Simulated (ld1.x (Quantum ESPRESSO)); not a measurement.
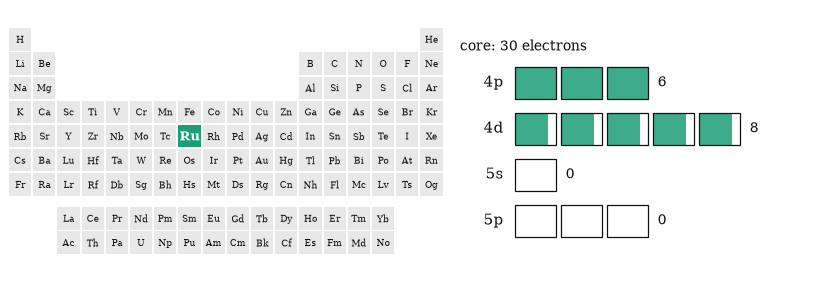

**Figure 1.** Left, the place of ruthenium in the periodic table; right, the valence shells of the reference configuration: a box for each of the 2l + 1 orbitals, shaded by the share of the shell that is filled, with the electron count at the right.

## Pseudopotential generation: Ru (part 1 of 2)

- system: ruthenium (Ru, Z = 44), core [Ar] 3d10 4s2, reference valence 4p6 4d8 5s0 5p0, valence charge 14.
- method: PAW potential, PBEsol, scalar-relativistic, made with ld1.x (Quantum ESPRESSO) 7.5

**The input**
```
 &input
   title='Ru', zed=44., rel=1, dft='PBESOL', iswitch=3,
   config='[Kr] 4d8 5s0 5p0',
   nld=3, rlderiv=2.65, eminld=-5.0, emaxld=5.0, deld=0.02
 /
 &inputp
   pseudotype=3, lpaw=.true., tm=.true., lloc=-1, rcloc=1.38,
   nlcc=.true., new_core_ps=.true.,
   which_augfun='BESSEL', rmatch_augfun=1.16,
   file_pseudopw='Ru.UPF', file_wfcaegen='ae.wfc', file_wfcncgen='nc.wfc', file_beta='beta', file_chi='chi', file_wfcusgen='us.wfc'
 /
6
5S  1  0   0.00   0.00  1.78  2.44  0.0
5S  1  0   0.00   0.70  1.78  2.44  0.0
4P  2  1   6.00   0.00  1.66  2.00  0.0
5P  3  1   0.00   0.00  1.66  2.00  0.0
4D  3  2   8.00   0.00  1.34  1.66  0.0
4D  3  2   0.00   1.10  1.34  1.66  0.0
 &test
   configts(1)='4p6 4d8 5s0 5p0'
 /
```

**Input of the test run**
```
 &input
   title='Ru', zed=44., rel=1, dft='PBESOL', iswitch=2,
   config='[Kr] 4d8 5s0 5p0'
 /
 &test
   file_pseudo='Ru.UPF', nconf=8,
   configts(1)='4p6 4d8 5s0 5p0',
   configts(2)='4p6 4d7 5s1 5p0',
   configts(3)='4p6 4d7 5s0 5p0',
   configts(4)='4p6 4d6 5s0 5p0',
   configts(5)='4p6 4d7 5s0.5 5p0',
   configts(6)='4p6 4d7 5s0 5p1',
   configts(7)='4p6 4d4 5s0 5p0',
   configts(8)='4p6 4d6 5s1 5p1'
 /
```

Hardware: 1 CPU thread, shared host.

Launched with:
```bash
ld1.x < Ru.in > Ru.out
```

**The program's output**
```
     Program LD1 v.7.5
     --------------------------- All-electron run ----------------------------

     Ru
     scalar relativistic calculation

     atomic number is 44.00
     dft =PBESOL   lsd =0 sic =0 latt =0  beta=0.20 tr2=1.0E-14
     Exchange-correlation= PBESOL
                           (   1   4  10   8   0   0   0)
     mesh =1233 r(mesh) = 101.06970 a.u. xmin = -7.00 dx = 0.01250
     1 Ry =  13.60569312 eV, c = 137.03599908

     n l     nl                  e(Ry)          e(Ha)          e(eV)
     1 0     1S 1( 2.00)     -1611.2170      -805.6085    -21921.7235
     2 0     2S 1( 2.00)      -231.4873      -115.7436     -3149.5448
     2 1     2P 1( 6.00)      -207.3413      -103.6707     -2821.0227
     3 0     3S 1( 2.00)       -40.5684       -20.2842      -551.9615
     3 1     3P 1( 6.00)       -32.6348       -16.3174      -444.0190
     4 0     4S 1( 2.00)        -5.4039        -2.7020       -73.5239
     4 1     4P 1( 6.00)        -3.2118        -1.6059       -43.6988
     3 2     3D 1(10.00)       -19.8585        -9.9292      -270.1883
     4 2     4D 1( 8.00)        -0.2318        -0.1159        -3.1535
     5 0     5S 1( 0.00)        -0.2491        -0.1245        -3.3886
     5 1     5P 1( 0.00)        -0.0327        -0.0164        -0.4454

     final scf error:  3.6E-16 reached in  33 iterations

     Etot =   -9056.894367 Ry,   -4528.447184 Ha, -123225.325408 eV

     Ekin =    9364.944224 Ry,    4682.472112 Ha,  127416.557224 eV
     Encl =  -21861.816646 Ry,  -10930.908323 Ha, -297445.168403 eV
     Eh   =    3702.319463 Ry,    1851.159732 Ha,   50372.622458 eV
     Exc  =    -262.341408 Ry,    -131.170704 Ha,   -3569.336688 eV

     normalization and overlap integrals

     s(1S/1S) =  1.000000  <r> =   0.0334  <r2> =    0.0015  r(max) =   0.0216
     s(2S/2S) =  1.000000  <r> =   0.1457  <r2> =    0.0250  r(max) =   0.1229
     s(2P/2P) =  1.000000  <r> =   0.1270  <r2> =    0.0197  r(max) =   0.0981
     s(3S/3S) =  1.000000  <r> =   0.4030  <r2> =    0.1859  r(max) =   0.3600
     s(3P/3P) =  1.000000  <r> =   0.4032  <r2> =    0.1891  r(max) =   0.3555
     s(4S/4S) =  1.000000  <r> =   1.0209  <r2> =    1.1830  r(max) =   0.9193
     s(4P/4P) =  1.000000  <r> =   1.1339  <r2> =    1.4783  r(max) =   0.9785
     s(3D/3D) =  1.000000  <r> =   0.3843  <r2> =    0.1768  r(max) =   0.3022
     s(4D/4D) =  1.000000  <r> =   1.8198  <r2> =    4.2856  r(max) =   1.2255
     s(5S/5S) =  1.000000  <r> =   3.5484  <r2> =   14.7084  r(max) =   2.8315
     s(5P/5P) =  1.000000  <r> =   6.2087  <r2> =   47.8444  r(max) =   4.3311

     ------------------------ End of All-electron run ------------------------

     --------------------- Generating PAW atomic setup --------------------

      Generating local potential from pseudized AE potential:
      Matching radius rcloc =   1.3800

      Local pseudo, rcloc= 1.371 Estimated cut-off energy=    13.47 Ry

      Computing core charge for nlcc:

       r > 0.70 : true rho core
      Core charge pseudized with two Bessel functions
      Integrated core pseudo-charge :  15.13
      Wfc-us  5S rcutus= 2.437  Estimated cut-off energy=    20.41 Ry
      Wfc-us  5S rcutus= 2.437  Estimated cut-off energy=     8.39 Ry
      Wfc-us  4P rcutus= 1.995  Estimated cut-off energy=    21.74 Ry
      Wfc-us  5P rcutus= 1.995  Estimated cut-off energy=    40.63 Ry
      Wfc-us  4D rcutus= 1.675  Estimated cut-off energy=    40.61 Ry
      Wfc-us  4D rcutus= 1.675  Estimated cut-off energy=    46.67 Ry

     Required augmentation: BESSEL   radius:    1.160000
     Suggested rho cutoff for augmentation:  73.07 Ry

     Estimated PAW energy = -376.965375 Ryd

     The PAW screened D coefficients
     7.99417    -1.52952     0.00000     0.00000     0.00000     0.00000
    -1.52952     0.69086     0.00000     0.00000     0.00000     0.00000
     0.00000     0.00000    -0.35433     0.95122     0.00000     0.00000
     0.00000     0.00000     0.95122     0.37728     0.00000     0.00000
     0.00000     0.00000     0.00000     0.00000     0.04317     0.05941
     0.00000     0.00000     0.00000     0.00000     0.05941     0.07746

     The PAW descreened D coefficients (US)
    -3.90661     2.05282     0.00000     0.00000     0.00000     0.00000
     2.05282    -0.21897     0.00000     0.00000     0.00000     0.00000
     0.00000     0.00000     6.47726    -0.95592     0.00000     0.00000
     0.00000     0.00000    -0.95592    -0.99635     0.00000     0.00000
     0.00000     0.00000     0.00000     0.00000     1.29483     1.15404
     0.00000     0.00000     0.00000     0.00000     1.15404     1.02022

     ------------------- End of pseudopotential generation -------------------

     --------------------------- All-electron run ----------------------------

     Ru
     scalar relativistic calculation

     atomic number is 44.00
     dft = SLA  PW   PSX  PSC   lsd =0 sic =0 latt =0  beta=0.20 tr2=1.0E-14
     Exchange-correlation=  SLA  PW   PSX  PSC
                           (   1   4  10   8   0   0   0)
     mesh =1233 r(mesh) = 101.06970 a.u. xmin = -7.00 dx = 0.01250
     1 Ry =  13.60569312 eV, c = 137.03599908

     n l     nl                  e(Ry)          e(Ha)          e(eV)
     1 0     1S 1( 2.00)     -1611.2170      -805.6085    -21921.7235
     2 0     2S 1( 2.00)      -231.4873      -115.7436     -3149.5448
     2 1     2P 1( 6.00)      -207.3413      -103.6707     -2821.0227
     3 0     3S 1( 2.00)       -40.5684       -20.2842      -551.9615
     3 1     3P 1( 6.00)       -32.6348       -16.3174      -444.0190
     4 0     4S 1( 2.00)        -5.4039        -2.7020       -73.5239
     4 1     4P 1( 6.00)        -3.2118        -1.6059       -43.6988
     3 2     3D 1(10.00)       -19.8585        -9.9292      -270.1883
     4 2     4D 1( 8.00)        -0.2318        -0.1159        -3.1535
     5 0     5S 1( 0.00)        -0.2491        -0.1245        -3.3886
     5 1     5P 1( 0.00)        -0.0327        -0.0164        -0.4454

     final scf error:  3.6E-16 reached in  33 iterations

     Etot =   -9056.894367 Ry,   -4528.447184 Ha, -123225.325408 eV

     Ekin =    9364.944224 Ry,    4682.472112 Ha,  127416.557224 eV
     Encl =  -21861.816646 Ry,  -10930.908323 Ha, -297445.168403 eV
     Eh   =    3702.319463 Ry,    1851.159732 Ha,   50372.622458 eV
     Exc  =    -262.341408 Ry,    -131.170704 Ha,   -3569.336688 eV

     normalization and overlap integrals

     s(1S/1S) =  1.000000  <r> =   0.0334  <r2> =    0.0015  r(max) =   0.0216
     s(2S/2S) =  1.000000  <r> =   0.1457  <r2> =    0.0250  r(max) =   0.1229
     s(2P/2P) =  1.000000  <r> =   0.1270  <r2> =    0.0197  r(max) =   0.0981
     s(3S/3S) =  1.000000  <r> =   0.4030  <r2> =    0.1859  r(max) =   0.3600
     s(3P/3P) =  1.000000  <r> =   0.4032  <r2> =    0.1891  r(max) =   0.3555
     s(4S/4S) =  1.000000  <r> =   1.0209  <r2> =    1.1830  r(max) =   0.9193
     s(4P/4P) =  1.000000  <r> =   1.1339  <r2> =    1.4783  r(max) =   0.9785
     s(3D/3D) =  1.000000  <r> =   0.3843  <r2> =    0.1768  r(max) =   0.3022
     s(4D/4D) =  1.000000  <r> =   1.8198  <r2> =    4.2856  r(max) =   1.2255
     s(5S/5S) =  1.000000  <r> =   3.5484  <r2> =   14.7084  r(max) =   2.8315
     s(5P/5P) =  1.000000  <r> =   6.2087  <r2> =   47.8444  r(max) =   4.3311

     ------------------------ End of All-electron run ------------------------

     Computing logarithmic derivative in   2.64344

       Warning: n=1, l=0 expected 0 nodes, found 1
       Setting wfc to zero for this iteration
       (This warning will only be printed once per wavefunction)

       Zero norm: self consistency problem; state:  3 (l=  0, j=0.0)
     Computing logarithmic derivative in   2.64344
     Computing the partial wave expansion
     R is outside the sphere for l=    0 j= 0.00
     R is outside the sphere for l=    0 j= 0.00
     R is outside the sphere for l=    1 j= 0.00
     R is outside the sphere for l=    1 j= 0.00
     R is outside the sphere for l=    2 j= 0.00
     R is outside the sphere for l=    2 j= 0.00

     ---------------------- Testing the pseudopotential ----------------------

     Ru
     scalar relativistic calculation

     atomic number is 44.00   valence charge is 14.00
     dft = SLA  PW   PSX  PSC   lsd =0 sic =0 latt =0  beta=0.20 tr2=1.0E-14
     mesh =1233 r(mesh) = 101.06970 xmin = -7.00 dx = 0.01250

     n l     nl             e AE (Ry)        e PS (Ry)    De AE-PS (Ry)
     2 1     4P   1( 6.00)       -3.21180       -3.21180        0.00000
     3 2     4D   1( 8.00)       -0.23178       -0.23178        0.00000
     1 0     5S   1( 0.00)       -0.24905       -0.24905        0.00000
     3 1     5P   1( 0.00)       -0.03274       -0.03274        0.00000

     eps = 4.2E-16  iter =  6

     Etot =   -9056.894367 Ry,   -4528.447184 Ha, -123225.325408 eV
     Etotps =  -376.965382 Ry,    -188.482691 Ha,   -5128.875301 eV

     Ekin =     208.425977 Ry,     104.212989 Ha,    2835.779886 eV
     Encl =    -443.387189 Ry,    -221.693595 Ha,   -6032.590032 eV
     Ehrt =     120.337237 Ry,      60.168618 Ha,    1637.271514 eV
     Ecxc =    -262.341406 Ry,    -131.170703 Ha,   -3569.336669 eV
     (Ecc =     -51.504014 Ry,     -25.752007 Ha,    -700.747812 eV)

     ---------------------- End of pseudopotential test ----------------------
```

**Output of the test run (extracts)**
```
     ---------------------- Testing the pseudopotential ----------------------

     Ru
     scalar relativistic calculation

     atomic number is 44.00   valence charge is 14.00
     dft =SLA  PW   PSX  PSC   lsd =0 sic =0 latt =0  beta=0.20 tr2=1.0E-14
     mesh =1233 r(mesh) = 101.06970 xmin = -7.00 dx = 0.01250

     n l     nl             e AE (Ry)        e PS (Ry)    De AE-PS (Ry)
     2 1     4P   1( 6.00)       -3.21180       -3.21180        0.00000
     3 2     4D   1( 8.00)       -0.23178       -0.23178        0.00000
     1 0     5S   1( 0.00)       -0.24905       -0.24905        0.00000
     3 1     5P   1( 0.00)       -0.03274       -0.03274        0.00000

     eps = 4.2E-16  iter =  6

     Etot =   -9056.894367 Ry,   -4528.447184 Ha, -123225.325408 eV
     Etotps =  -376.965382 Ry,    -188.482691 Ha,   -5128.875301 eV

     Ekin =     208.425977 Ry,     104.212989 Ha,    2835.779886 eV
     Encl =    -443.387189 Ry,    -221.693595 Ha,   -6032.590032 eV
     Ehrt =     120.337237 Ry,      60.168618 Ha,    1637.271514 eV
     Ecxc =    -262.341406 Ry,    -131.170703 Ha,   -3569.336669 eV
     (Ecc =     -51.504014 Ry,     -25.752007 Ha,    -700.747812 eV)

     ---------------------- End of pseudopotential test ----------------------

     ---------------------- Testing the pseudopotential ----------------------

     Ru
     scalar relativistic calculation

     atomic number is 44.00   valence charge is 14.00
     dft =SLA  PW   PSX  PSC   lsd =0 sic =0 latt =0  beta=0.20 tr2=1.0E-14
     mesh =1233 r(mesh) = 101.06970 xmin = -7.00 dx = 0.01250

     n l     nl             e AE (Ry)        e PS (Ry)    De AE-PS (Ry)
     2 1     4P   1( 6.00)       -3.40883       -3.60054        0.19171  !
     3 2     4D   1( 7.00)       -0.38341       -0.14425       -0.23915  !
     1 0     5S   1( 1.00)       -0.31370       -0.40781        0.09411  !
     3 1     5P   1( 0.00)       -0.06357       -0.06357        0.00000

     eps = 1.3E-16  iter = 75

     Etot =   -9056.870064 Ry,   -4528.435032 Ha, -123224.994752 eV
     Etotps =  -262.205835 Ry,    -131.102917 Ha,   -3567.492124 eV
     dEtot_ae =       0.024303 Ry
     dEtot_ps =     114.759547 Ry,   Delta E=    -114.735244 Ry

     Ekin =     -23.020782 Ry,     -11.510391 Ha,    -313.213697 eV
     Encl =       0.000000 Ry,       0.000000 Ha,       0.000000 eV
     Ehrt =       0.000000 Ry,       0.000000 Ha,       0.000000 eV
     Ecxc =    -239.185053 Ry,    -119.592526 Ha,   -3254.278426 eV
     (Ecc =     -51.504014 Ry,     -25.752007 Ha,    -700.747812 eV)

     ---------------------- End of pseudopotential test ----------------------

     ---------------------- Testing the pseudopotential ----------------------

     Ru
     scalar relativistic calculation

     atomic number is 44.00   valence charge is 14.00
     dft =SLA  PW   PSX  PSC   lsd =0 sic =0 latt =0  beta=0.20 tr2=1.0E-14
     mesh =1233 r(mesh) = 101.06970 xmin = -7.00 dx = 0.01250

     n l     nl             e AE (Ry)        e PS (Ry)    De AE-PS (Ry)
     2 1     4P   1( 6.00)       -3.95459       -3.95443       -0.00016
     3 2     4D   1( 7.00)       -0.92212       -0.92218        0.00006
     1 0     5S   1( 0.00)       -0.76879       -0.76879        0.00000
     3 1     5P   1( 0.00)       -0.44196       -0.44229        0.00033

     eps = 4.9E-15  iter = 14

     Etot =   -9056.333607 Ry,   -4528.166804 Ha, -123217.695881 eV
     Etotps =  -376.404631 Ry,    -188.202316 Ha,   -5121.245901 eV
     dEtot_ae =       0.560760 Ry
     dEtot_ps =       0.560751 Ry,   Delta E=       0.000009 Ry

     Ekin =     208.125107 Ry,     104.062553 Ha,    2831.686335 eV
     Encl =    -433.299863 Ry,    -216.649932 Ha,   -5895.344967 eV
     Ehrt =     110.535207 Ry,      55.267604 Ha,    1503.908108 eV
     Ecxc =    -261.765082 Ry,    -130.882541 Ha,   -3561.495377 eV
     (Ecc =     -51.504014 Ry,     -25.752007 Ha,    -700.747812 eV)

     ---------------------- End of pseudopotential test ----------------------
```

(Continued in part 2.) Outcome of the run: generated, but the overlap operator is not positive, so unusable; ld1.x warns of wrong node counts.

The run behind this took 2.2 s (wall time) on one thread (processor not recorded).
